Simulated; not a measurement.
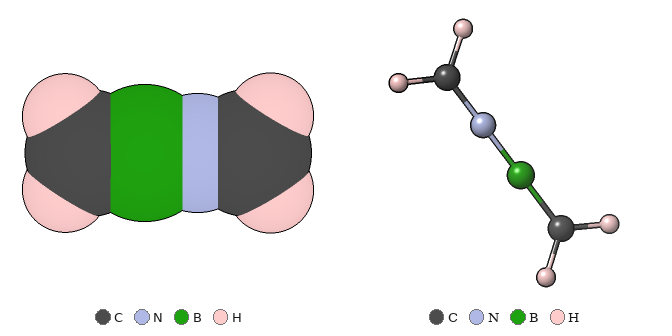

Both panels show the same species.

The geometry was computed by an optimisation with PBE0-D4/def2-TZVP. No frequency run is at hand to confirm it as a minimum.

Give the formula.

Answer. C₂H₄BN, 8 atoms: 2 carbon, 4 hydrogen, 1 boron and 1 nitrogen.

Count the bonded pairs by element.

Answer. 4 C–H, 1 C–N, 1 B–N, 1 C–B. Sticks follow a distance rule.

More results for the same structure follow; atom numbers are the same in all pictures, views and colours differ.

## Shape

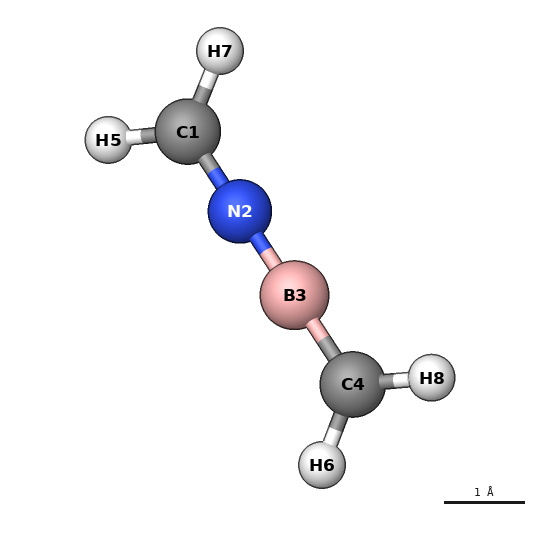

Numbered structure. No frequency run is at hand to confirm it as a minimum.

Estimate the angles N2–C1–H5, H5–C1–H7, C1–N2–B3, N2–B3–C4, B3–C4–H6, H6–C4–H8.

```json
{"angle": "N2–C1–H5", "degrees": "121.2"}
{"angle": "H5–C1–H7", "degrees": "117.5"}
{"angle": "C1–N2–B3", "degrees": "180.0"}
{"angle": "N2–B3–C4", "degrees": "180.0"}
{"angle": "B3–C4–H6", "degrees": "122.2"}
{"angle": "H6–C4–H8", "degrees": "115.5"}
```

## Electronic properties

No frequency run is at hand to confirm it as a minimum. Level of theory: RKS PBE0-D4/def2-TZVPP.

Computed properties:

- HOMO energy (Kohn–Sham orbital): −6.18 eV
- LUMO energy (Kohn–Sham orbital): −1.89 eV
- HOMO–LUMO gap: 4.29 eV
- dispersion correction: −9.6 kJ/mol

## Dipole moment

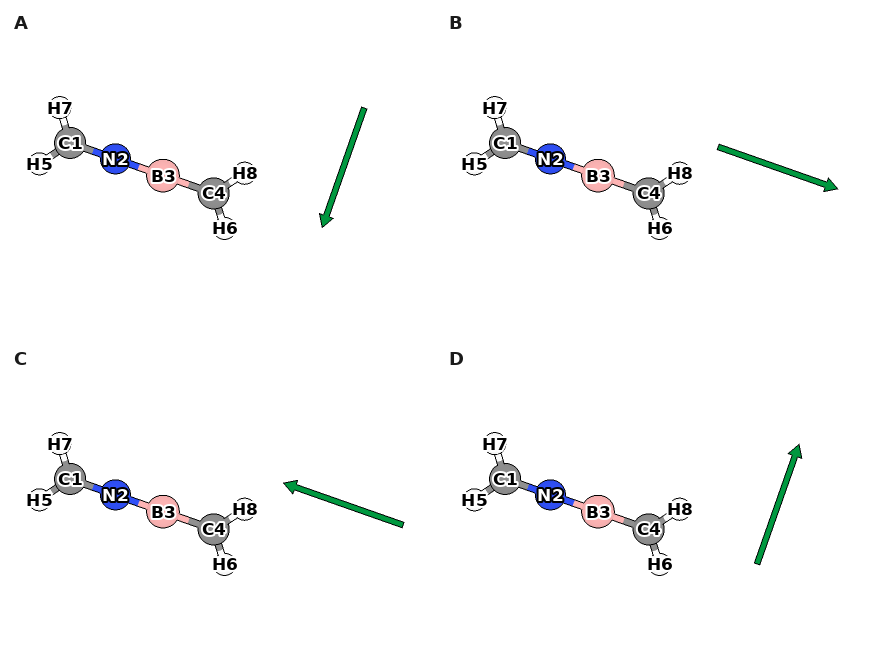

The same molecule four times, each with an arrow. No frequency run is at hand to confirm it as a minimum. Method: RKS PBE0-D4/def2-TZVP.

Which arrow points along the dipole moment, from the negative to the positive end?

Answer. C. The dipole moment is 2.33 D; it points from the side of H6, H8 to the side of H5, H7 (the outermost atoms at the two ends).

## Charges

The questions are on Mulliken charges. No frequency run is at hand to confirm it as a minimum. Properties computed with RKS PBE0-D4/def2-TZVP.

Which atom carries the highest charge (most positive or least negative)?

Answer. N2 (0.16 e).

And the lowest?

Answer. C4 (−0.33 e).

Give the Mulliken charges atom by atom.

```tsv
atom	value (e)
C1	−0.14
N2	0.16
B3	−0.26
C4	−0.33
H5	0.14
H6	0.14
H7	0.14
H8	0.14
```

Mulliken values depend strongly on the basis set and can even reverse the polarity of a bond.

Wall-clock times with 8 atoms in the input: PBE0-D4/def2-TZVPP, 5.5 s; PBE0-D4/def2-TZVP, 40 s. They ran on 2 threads of Intel Xeon at 2.5 GHz. Launch command: `dft run in.yaml --threads 2 --pin off --events-out ev --progress --plain --max-ram 4352MiB`. This isn't a like-for-like benchmark. The hosts were shared, and the program was a development build.
